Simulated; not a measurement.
Run report: HfC, single-point calculation

HfC (2 atoms in the cell), set up with DFT, PBE, plane waves, PAW, spin-orbit coupling.

The structure was built on a prototype by a generator; it need not be a known phase.

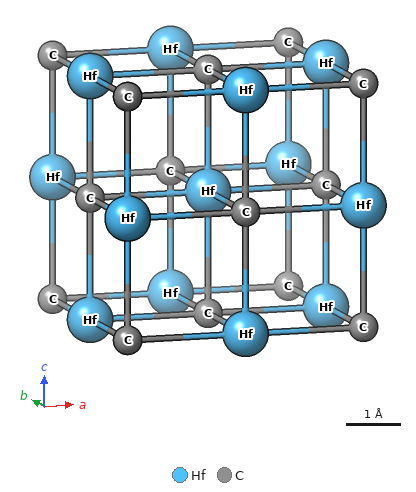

The structure as given in the input (ball-and-stick view of the cell 4 times as large as that of the calculation, set on its symmetry axes, seen slightly off an axis). An atom can appear more than once, as a periodic image.

## Input
```yaml
crystal:
  lattice:
    - [0.0, 2.3237547691, 2.3237547691]
    - [2.3237547691, 0.0, 2.3237547691]
    - [2.3237547691, 2.3237547691, 0.0]
  atoms:
    - { symbol: hf, position: [0.5, 0.5, 0.5] }
    - { symbol: C, position: [0.0, 0.0, 0.0] }
basis:
  ecutwfc: 420
  ecutrho_ratio: 4
kpoints:
  mp_grid: { grid: [12, 12, 12] }
hamiltonian:
  xc: pbe
scf:
  occupations: { method: gaussian, width: 0.05 }
  max_iter: 75
output:
  forces: true
  stress: true
magnetization:
  noncollinear: true
  spin_orbit: true
```

Launch command:
```bash
dft run input.yaml --threads 4 --pin off --max-ram 7168MiB --backend cpu --events-out ev --progress --plain --runs-dir out
```

## Log
```
Error: YAML parse error: error: line 7 column 17: `hf` is not an element symbol (H … Og, case-exact)
 --> <input>:7:17
  |
5 |     - [2.3237547691, 2.3237547691, 0.0]
6 |   atoms:
7 |     - { symbol: hf, position: [0.5, 0.5, 0.5] }
  |                 ^ `hf` is not an element symbol (H … Og, case-exact)
8 |     - { symbol: C, position: [0.0, 0.0, 0.0] }
9 | basis:
  |
```

## Outcome

```csv
quantity,value
outcome,refused by the program
space group (tolerance 0.01 Å),Fm-3m (225)
hardware,"4 threads of Arm Neoverse V2, 24 GiB of memory available, shared host"
```

## What went wrong

The input was spoiled on purpose: an unknown element (`crystal.atoms[0].symbol`). The program refused the input: “YAML parse error: error: line 7 column 17: `hf` is not an element symbol (H … Og, case-exact) --> <input>:7:17 | 5 | - [2.3237547691, 2.3237547691, 0.0] 6 | atoms: 7 | - { symbol: hf, position: [0.5, 0.5, 0.5] } | ^ `hf` is not an element symbol (H … Og, case-exact) 8 | - { symbol: C, position: [0.0, 0.0, 0.0] } 9 | basis: |”

Timing: the run behind this (2 atoms in its input) lasted 0.02 s of wall time on 4 threads of Arm Neoverse V2. The machine was shared, so the time is rough. The program was a development build.
